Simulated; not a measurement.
## Geometry relaxation of Pd

The run: geometry relaxation of Pd (Fm-3m, 1 atom in the cell). Method and program: DFT, PBE, plane waves, PAW, no spin polarisation.

The structure was built on a prototype by a generator; it need not be a known phase. Figures and captions count atoms from 1; the log counts them from 0 in places.

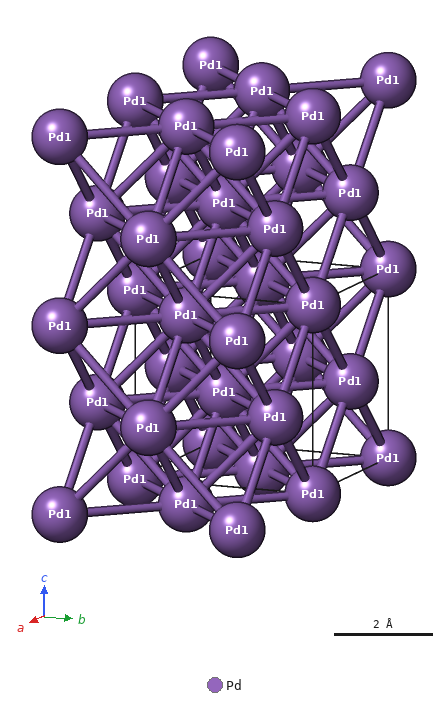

*The structure as given in the input (ball-and-stick view of the cell 4 times as large as that of the calculation, set on its symmetry axes, repeated 2 × 1 × 2, seen slightly off an axis; atoms are numbered from 1 in the order of the input).*

**Input file**
```yaml
crystal:
  lattice:
    - [0.0, 1.9734833199, 1.9734833199]
    - [1.9734833199, 0.0, 1.9734833199]
    - [1.9734833199, 1.9734833199, 0.0]
  atoms:
    - { symbol: Pd, position: [0.0, 0.0, 0.0] }
kpoints:
  mp_grid: { grid: [19, 19, 19], shift: [0.5, 0.5, 0.5] }
scf:
  occupations: { method: fermi_dirac, width: 0.1 }
hamiltonian:
  xc: pbe
  pseudopotentials: { kind: paw }
output:
  forces: true
  stress: true
  write_density: true
  write_potential: true
  elf: true
  volumetric_format: npy
relax:
  f_tol: 0.005
  max_steps: 40
  cell: {}
basis:
  xc_grid: 2
```

Machine: 1 thread of Arm Neoverse V2, 24 GiB of memory available, shared host.

Command:
```bash
dft run input.yaml --threads 1 --pin off --max-ram 3584MiB --backend cpu --events-out ev --progress --plain --runs-dir out
```

**The program's output**
```
Warning: crystal.symmetry: narrowed to the stabiliser of the k-point mesh — unitary ops 48 → 12; excluded 36 operations that carry a point of the 19×19×19 mesh (shift [0.5, 0.5, 0.5]) off the mesh (the run samples exactly the mesh kpoints.mp_grid names, as under crystal.symmetry.detect: false, and its converged state has the mesh's symmetry, not the crystal's; ε∞, the Born charges and the force constants of a linear response (`dielectric:` by the response, `phonons.method: dfpt`) are averaged over those of the crystal's operations that the state keeps within a tolerance, where `mesh_tensors`, `unaveraged_element` or `gamma_mean_max_change_ev_ang2` stands beside them; a row that `dielectric.field_direction` solves alone is averaged likewise, with nothing beside; a Γ-centred mesh of equal divisions is mapped onto itself by every operation and keeps the whole group, as does a half-shifted one under kpoints.further_shifts: images)
Engine: dft, aarch64-unknown-linux-gnu
Pseudopotentials: kind: paw
Pseudopotential: Pd, paw, valence charge 18, recommended cutoff 420 eV (normal), Pd.paw
Functional definition: PBE
  parameter kappa = 0.804
  parameter beta = 0.06672455060314922
  exchange = pbe_x(kappa = kappa, mu = beta*pi^2/3)
  correlation = pbe_c(beta = beta)
Crystal: 1 atoms, lattice volume = 15.372 Å³
Basis set: ecut = 420 eV, 307 PW (Γ), exchange–correlation on 40×40×40 points (8 copies of the dense FFT grid, shifted against one another)
Bands: 13, of which v1, the nominal top of the filled ones, is band 9 counted from 1 (8 counted from 0)
Symmetry: 12 space group operations
k-points: 670 of 6859
Non-local potential: Pd, projectors of the file, l = 0: 2, l = 1: 2, l = 2: 2, l = 3: 1
PAW form: soft (Blöchl's): semilocal exchange-correlation on the pseudo side does not see the compensation charge
PAW one-centre angular grid: Pd, 590 points (default); XC on 64 Gauss nodes
Initial density: superposition of atomic densities (neutral atoms: chi_scale 0, normalization atom), corrected by the library's trained network
Initial wavefunctions: pseudopotential atomic-orbital guess
Functional: x = pbe(κ = 0.804, μ = 0.2195149727645171), c = pbe(β = 0.06672455060314922)
SCF iter   1: F=—  HF=-6972.885547 eV  |F-HF|=—  |Δ(HF+E_count)|=         —  Δρ=3.34e-3  dr2=1.10e-3  ethr=1.77e-3  ⟨swp⟩=5.0  Hψ=50633  notcnv=0
preconditioner: auto → none  [metal: Δε(μ)=0.002 eV  Ē_g=13.901 eV  σ=0.100 eV  W_gap=0.01  n_scr=8 (ndim 8)  ℏωp=29.9 eV  f_vac=0.000  D(μ)=2.08/eV (n_scr^D=26)  sad-step TF]
SCF iter   2: F=—  HF=-6972.885387 eV  |F-HF|=—  |Δ(HF+E_count)|=   1.60e-4  Δρ=1.45e-3  dr2=1.14e-4  ethr=6.09e-6  ⟨swp⟩=1.2  Hψ=14222  notcnv=0
SCF iter   3: F=—  HF=-6972.885488 eV  |F-HF|=—  |Δ(HF+E_count)|=   1.02e-4  Δρ=4.40e-4  dr2=1.54e-5  ethr=6.31e-7  ⟨swp⟩=1.0  Hψ=8710  notcnv=0
SCF iter   4: F=—  HF=-6972.885498 eV  |F-HF|=—  |Δ(HF+E_count)|=   9.33e-6  Δρ=5.49e-5  dr2=2.09e-7  ethr=8.54e-8  ⟨swp⟩=2.2  Hψ=11627  notcnv=0
iter 5 did not close the SCF: its close was put off for the readings that it lacked (scf_convergence_deferred on its scf_iter line)
SCF iter   5: F=-6972.885498 eV  HF=-6972.885498 eV  |F-HF|=1.16e-9  |Δ(HF+E_count)|=   5.78e-8  Δρ=1.56e-5  dr2=1.64e-8  ethr=1.16e-9  ⟨swp⟩=2.6  Hψ=14908  notcnv=0
SCF iter   6: F=-6972.885498 eV  HF=-6972.885498 eV  |F-HF|=5.82e-11  |Δ(HF+E_count)|=   4.97e-9  Δρ=1.68e-6  dr2=1.50e-10  ethr=9.11e-11  ⟨swp⟩=4.0  Hψ=44435  notcnv=0
SCF 1 converged in 6 iterations: F = -6972.885498 eV  dr2 = 1.50e-10
  greatest PAW one-centre occupation: 0.999 electrons in one spin orbital (limit 2), on the Pd atom at site 0 (counted from 0), in its partial waves of l = 0
relax step   1: F+E_penalty+E_count = -6972.88549776 eV  Δ(F+E_penalty+E_count) = +0.000e0 eV  max|allowed force component| = 0.000e0 eV/Å  Δτ_max = 0.0000 Å  P = -0.176 GPa  Ω = 15.372 Å³  (6 SCF iters, dr2 threshold 1.00e-7 eV, accepted)
Crystal: 1 atoms, lattice volume = 15.343 Å³
Initial density: handed on by an earlier stage of this run
Initial wavefunctions: those handed on with the density
iter 1 solved again at ethr=2.63e-8 eV; its pass at ethr=3.10e-3 eV (dr2=4.73e-6 eV) is discarded
SCF iter   1: F=—  HF=-6972.885514 eV  |F-HF|=—  |Δ(HF+E_count)|=         —  Δρ=2.01e-4  dr2=5.47e-6  ethr=2.63e-8  ⟨swp⟩=2.0  Hψ=56337  notcnv=0
preconditioner: auto → none  [metal: Δε(μ)=0.001 eV  Ē_g=13.911 eV  σ=0.100 eV  W_gap=0.00  n_scr=8 (ndim 8)  ℏωp=30.0 eV  f_vac=0.000  D(μ)=2.08/eV (n_scr^D=26)]
SCF iter   2: F=—  HF=-6972.885514 eV  |F-HF|=—  |Δ(HF+E_count)|=   4.88e-7  Δρ=1.22e-4  dr2=1.09e-6  ethr=2.63e-8  ⟨swp⟩=2.0  Hψ=12100  notcnv=0
SCF iter   3: F=—  HF=-6972.885514 eV  |F-HF|=—  |Δ(HF+E_count)|=   2.53e-7  Δρ=4.53e-5  dr2=1.60e-7  ethr=6.05e-9  ⟨swp⟩=2.3  Hψ=13064  notcnv=0
SCF iter   4: F=-6972.885514 eV  HF=-6972.885514 eV  |F-HF|=1.26e-10  |Δ(HF+E_count)|=  5.58e-10  Δρ=1.15e-5  dr2=8.87e-9  ethr=5.17e-10  ⟨swp⟩=6.0  Hψ=39613  notcnv=0
SCF 2 converged in 4 iterations: F = -6972.885514 eV  dr2 = 8.87e-9
relax step   2: F+E_penalty+E_count = -6972.88551354 eV  Δ(F+E_penalty+E_count) = -1.578e-5 eV  max|allowed force component| = 0.000e0 eV/Å  Δτ_max = 0.0000 Å  P = +0.135 GPa  Ω = 15.343 Å³  energy of the carried Pulay correction = +1.149e-5 eV  (4 SCF iters, dr2 threshold 9.30e-8 eV, accepted)
Crystal: 1 atoms, lattice volume = 15.356 Å³
iter 1 solved again at ethr=3.65e-9 eV; its pass at ethr=3.10e-3 eV (dr2=6.58e-7 eV) is discarded
SCF iter   1: F=—  HF=-6972.885514 eV  |F-HF|=—  |Δ(HF+E_count)|=         —  Δρ=7.48e-5  dr2=8.47e-7  ethr=3.65e-9  ⟨swp⟩=2.1  Hψ=56455  notcnv=0
preconditioner: auto → none  [metal: Δε(μ)=0.001 eV  Ē_g=13.904 eV  σ=0.100 eV  W_gap=0.00  n_scr=8 (ndim 8)  ℏωp=30.0 eV  f_vac=0.000  D(μ)=2.08/eV (n_scr^D=26)]
SCF iter   2: F=—  HF=-6972.885514 eV  |F-HF|=—  |Δ(HF+E_count)|=   2.31e-7  Δρ=4.71e-5  dr2=1.78e-7  ethr=3.65e-9  ⟨swp⟩=2.0  Hψ=12186  notcnv=0
SCF iter   3: F=-6972.885514 eV  HF=-6972.885514 eV  |F-HF|=2.25e-9  |Δ(HF+E_count)|=   4.57e-8  Δρ=1.67e-5  dr2=2.09e-8  ethr=2.83e-10  ⟨swp⟩=6.9  Hψ=41773  notcnv=0
SCF 3 converged in 3 iterations: F = -6972.885514 eV  dr2 = 2.09e-8
relax step   3: F+E_penalty+E_count = -6972.88551383 eV  Δ(F+E_penalty+E_count) = -2.878e-7 eV  max|allowed force component| = 0.000e0 eV/Å  Δτ_max = 0.0000 Å  P = +0.001 GPa  Ω = 15.356 Å³  energy of the carried Pulay correction = +6.552e-6 eV  (3 SCF iters, dr2 threshold 5.09e-8 eV, accepted)
Initial wavefunctions: pseudopotential atomic-orbital guess (no wavefunctions were taken with the density)
iter 1 solved again at ethr=1.03e-8 eV; its pass at ethr=3.10e-3 eV (dr2=1.86e-6 eV) is discarded
SCF iter   1: F=—  HF=-6972.885507 eV  |F-HF|=—  |Δ(HF+E_count)|=         —  Δρ=1.59e-5  dr2=1.98e-8  ethr=1.03e-8  ⟨swp⟩=2.6  Hψ=71560  notcnv=0
SCF iter   2: F=—  HF=-6972.885507 eV  |F-HF|=—  |Δ(HF+E_count)|=   3.71e-7  Δρ=8.86e-6  dr2=4.15e-9  ethr=1.10e-10  ⟨swp⟩=2.0  Hψ=11693  notcnv=0
SCF iter   3: F=—  HF=-6972.885507 eV  |F-HF|=—  |Δ(HF+E_count)|=   1.18e-9  Δρ=4.00e-6  dr2=2.57e-9  ethr=2.31e-11  ⟨swp⟩=2.3  Hψ=14145  notcnv=0
SCF iter   4: F=-6972.885507 eV  HF=-6972.885507 eV  |F-HF|=0.00e0  |Δ(HF+E_count)|=  5.75e-10  Δρ=3.39e-7  dr2=3.66e-12  ethr=1.00e-12  ⟨swp⟩=4.5  Hψ=40295  notcnv=0
SCF 4 converged in 4 iterations: F = -6972.885507 eV  dr2 = 3.66e-12
relax step   4: F+E_penalty+E_count = -6972.88550733 eV  Δ(F+E_penalty+E_count) = +6.493e-6 eV  max|allowed force component| = 0.000e0 eV/Å  Δτ_max = 0.0000 Å  P = +0.002 GPa  Ω = 15.356 Å³  stress off target by 1.08e-2 GPa  SCF on the basis re-selected at this cell (its energy is not comparable with the rows above)  (4 SCF iters)
```

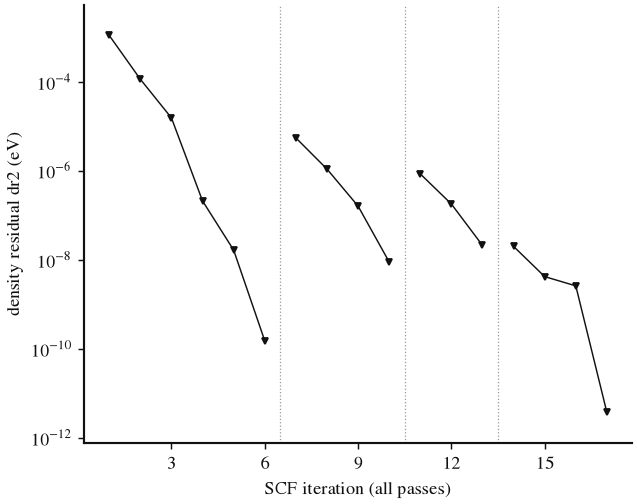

*Convergence of the self-consistent field: density residual dr2 against the SCF iteration. The dotted lines part the SCF passes of the relaxation: geometry steps, rejected trials and re-solves on a re-selected basis.*

The passes take 6, 4, 3 and 4 iterations.

```
basis re-selected at this cell: Δ(F+E_penalty+E_count) = +6.493e-6 eV, ΔP = +0.001 GPa vs the last step (what re-selecting the basis moved, of the pressure what is left beyond the Pulay correction that the steps carried, after the strain that the cell walked since its last selection, with what the two solves' SCF thresholds leave and, on support functions, any second-order correction that the steps lacked; it is no measure of the basis error at this ecutwfc). This SCF's stress stands 1.08e-2 GPa from its target on what of the cell is left free (relax.cell.stress_tol is 5.00e-2 GPa) and its largest allowed force component is 0.00e0 eV/Å (relax.f_tol is 5.00e-3 eV/Å): within both
SCF converged after 4 iterations
Free energy (F): -6972.885507 eV
Harris-Foulkes:  -6972.885507 eV  (|F-HF|=0.00e0)
Internal energy: -6972.819826 eV  (E = F + TS)
E sigma→0 (E₀):  -6972.852667 eV
Entropy (-TS):   -0.065681 eV (-65.681 meV/atom)
Fermi energy:    18.795994 eV
--- Per-component energies (eV) ---
  E_band       = -152.732004
  E_kinetic    = 513.090538
  E_local      = -1805.161933  (includes V_loc(G=0)·N_el)
  E_nonlocal   = 217.226703
  E_hartree    = 731.391706
  E_xc         = -168.450150
  E_vxc        = -211.317853  (∫ρ·V_xc dr)
  E_paw        = -3750.198428  (= ΣΔE_a)
  E_vpaw       = -329.353096  (= ΣTr[D̂ρ^β])
  E_aug_tail   = 0.000203  (compensation charges beyond the density's cutoff)
  E_ewald      = -2710.718465
  E_smearing   = -0.065681  (= −TS)
  E_closure    = 0.000000  (closes the sum)
  Σ components = -6972.885507   (vs F -6972.885507, Δ=0.00e0)
--- Forces (eV/Å), atoms counted from 1 ---
  atom   1  Pd     0.00000000     0.00000000     0.00000000
  max |Σ_I F_I| component: 4.11e-32 eV/Å
--- Stress (GPa, compression-positive) ---
        0.001564       0.004605       0.004605
        0.004605       0.001564       0.004605
        0.004605       0.004605       0.001564
  P = ⅓ Tr σ = 0.0016 GPa (0.016 kbar)
--- Band table (eV; the first three rows and the last of 670) ---
  k-point 0: bands = ["-65.2369", "-30.7682", "-30.7682", "-30.7668", "11.9427", "16.0947", "16.1124", "16.1124", "17.6066", "17.6066", "35.7920", "40.0707", "40.2880"]
  k-point 1: bands = ["-65.2353", "-30.7814", "-30.7693", "-30.7692", "12.0725", "16.0456", "16.1516", "16.1660", "17.5608", "17.6119", "35.9179", "39.3458", "40.2235"]
  k-point 2: bands = ["-65.2314", "-30.8125", "-30.7744", "-30.7729", "12.3848", "15.9522", "16.2460", "16.2634", "17.5002", "17.6049", "36.1251", "37.9557", "40.4152"]
  k-point 669: bands = ["-65.1920", "-31.1193", "-30.8193", "-30.8193", "13.7714", "16.0585", "16.0585", "18.7413", "18.7413", "19.8570", "25.7593", "35.1501", "39.3259"]
--- Relaxed structure (3 steps of the walk, 3 accepted, 1 SCFs on fresh bases) ---
  F+E_penalty+E_count = -6972.88550733 eV   max|allowed force component| = 0.000e0 eV/Å   (the final SCF, on the basis selected at the relaxed cell)
  cell:  # Å, volume = 15.3556 Å³
    - [0.0003427255433005741, 1.9729514663468741, 1.9729514663468741]
    - [1.9729514663468741, 0.00034272554330057423, 1.9729514663468741]
    - [1.9729514663468741, 1.9729514663468741, 0.00034272554330057423]
  atoms:
    - { symbol: Pd, position: [0.0, 0.0, 0.0] }
```

**File rho_z.tsv**
```
# z_ang	rho[e/angstrom^3]
# format = dft-planar-average/11
# lattice	0.000342726	1.972951466	1.972951466
# lattice	1.972951466	0.000342726	1.972951466
# lattice	1.972951466	1.972951466	0.000342726
# sites	1
# site	46	0.000000000	0.000000000	0.000000000
0.000000	2.495021e0
0.139509	2.415544e0
0.279017	2.180866e0
0.418526	1.814066e0
0.558035	1.374887e0
0.697544	9.520843e-1
0.837052	6.244030e-1
0.976561	4.193283e-1
1.116070	3.111816e-1
1.255579	2.600410e-1
1.395087	2.444338e-1
1.534596	2.600410e-1
1.674105	3.111816e-1
1.813614	4.193283e-1
1.953122	6.244030e-1
2.092631	9.520843e-1
2.232140	1.374887e0
2.371649	1.814066e0
2.511157	2.180866e0
2.650666	2.415544e0
```

**File v_z.tsv**
```
# z_ang	v_es[eV]	v_tot[eV]
# format = dft-planar-average/11
# xc	pbe
# density_cutoff_ev	1680
# datasets	Pd=:simpson_from_first_knot:soft
# lattice	0.000342726	1.972951466	1.972951466
# lattice	1.972951466	0.000342726	1.972951466
# lattice	1.972951466	1.972951466	0.000342726
# sites	1
# site	46	0.000000000	0.000000000	0.000000000
0.000000	8.474269e-1	-1.455271e1
0.139509	1.421113e0	-1.386870e1
0.279017	3.019867e0	-1.194402e1
0.418526	5.346759e0	-9.082172e0
0.558035	8.082986e0	-5.624310e0
0.697544	1.099569e1	-1.854137e0
0.837052	1.390072e1	1.971293e0
0.976561	1.652512e1	5.462423e0
1.116070	1.848410e1	8.112274e0
1.255579	1.954371e1	9.620884e0
1.395087	1.984355e1	1.008036e1
1.534596	1.954371e1	9.620884e0
1.674105	1.848410e1	8.112274e0
1.813614	1.652512e1	5.462423e0
1.953122	1.390072e1	1.971293e0
2.092631	1.099569e1	-1.854137e0
2.232140	8.082986e0	-5.624310e0
2.371649	5.346759e0	-9.082172e0
2.511157	3.019867e0	-1.194402e1
2.650666	1.421113e0	-1.386870e1
```

**Trajectory as extended XYZ (Å, eV, eV/Å), 4 frames, from step=1 to step=4**
```
1
Lattice="0.0000 1.9735 1.9735 1.9735 0.0000 1.9735 1.9735 1.9735 0.0000" Properties=species:S:1:pos:R:3:forces:R:3 step=1 energy=-6972.88550 pressure_GPa=-0.18
Pd    0.0000    0.0000    0.0000    0.0000   0.0000   0.0000
1
Lattice="0.0004 1.9724 1.9724 1.9724 0.0004 1.9724 1.9724 1.9724 0.0004" Properties=species:S:1:pos:R:3:forces:R:3 step=2 energy=-6972.88551 pressure_GPa=0.14
Pd    0.0000    0.0000    0.0000    0.0000   0.0000   0.0000
1
Lattice="0.0003 1.9730 1.9730 1.9730 0.0003 1.9730 1.9730 1.9730 0.0003" Properties=species:S:1:pos:R:3:forces:R:3 step=3 energy=-6972.88551 pressure_GPa=0.00
Pd    0.0000    0.0000    0.0000    0.0000   0.0000   0.0000
1
Lattice="0.0003 1.9730 1.9730 1.9730 0.0003 1.9730 1.9730 1.9730 0.0003" Properties=species:S:1:pos:R:3:forces:R:3 step=4 energy=-6972.88551 pressure_GPa=0.00
Pd    0.0000    0.0000    0.0000    0.0000   0.0000   0.0000
```

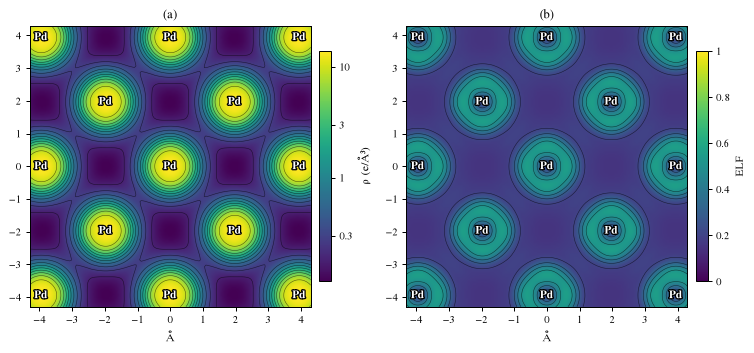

*(a) valence electron density; (b) electron localisation function on the (001) plane of the conventional cell.*

The section cuts through Pd sites. Pd–Pd (2.79 Å): the density is about 0.28 e/Å³ at the midpoint; the ELF is about 0.20 at the midpoint (no shared electron pair). Away from the nuclei the density in this plane falls to 0.12 e/Å³ at its lowest. The strong features right at Pd lie inside the PAW spheres (semicore, d or f shells) and say nothing about bonding. The fields are those of the smooth PAW valence density.

**Summary**

```json
{"quantity": "outcome", "value": "converged"}
{"quantity": "space group (tolerance 0.01 Å)", "value": "Fm-3m (225)"}
{"quantity": "electrons treated", "value": "18"}
{"quantity": "free energy", "value": "−6972.8855 eV"}
{"quantity": "Fermi energy", "value": "18.796 eV"}
{"quantity": "pressure", "value": "0.00 GPa"}
{"quantity": "final volume", "value": "15.36 Å³"}
{"quantity": "largest force (length of the vector) at the end", "value": "under 0.001 eV/Å"}
{"quantity": "final cell", "value": "a = 2.790 Å, b = 2.790 Å, c = 2.790 Å, α = 59.99°, β = 59.99°, γ = 59.99°"}
{"quantity": "wall time", "value": "20 s"}
{"quantity": "peak memory", "value": "0.42 GiB"}
```

**Notes**

Settings chosen away from the usual ones: kpoints.mp_grid.shift = [0.5, 0.5, 0.5], basis.xc_grid = 2. The program warns: the k-point mesh lowers the symmetry that the run can use.
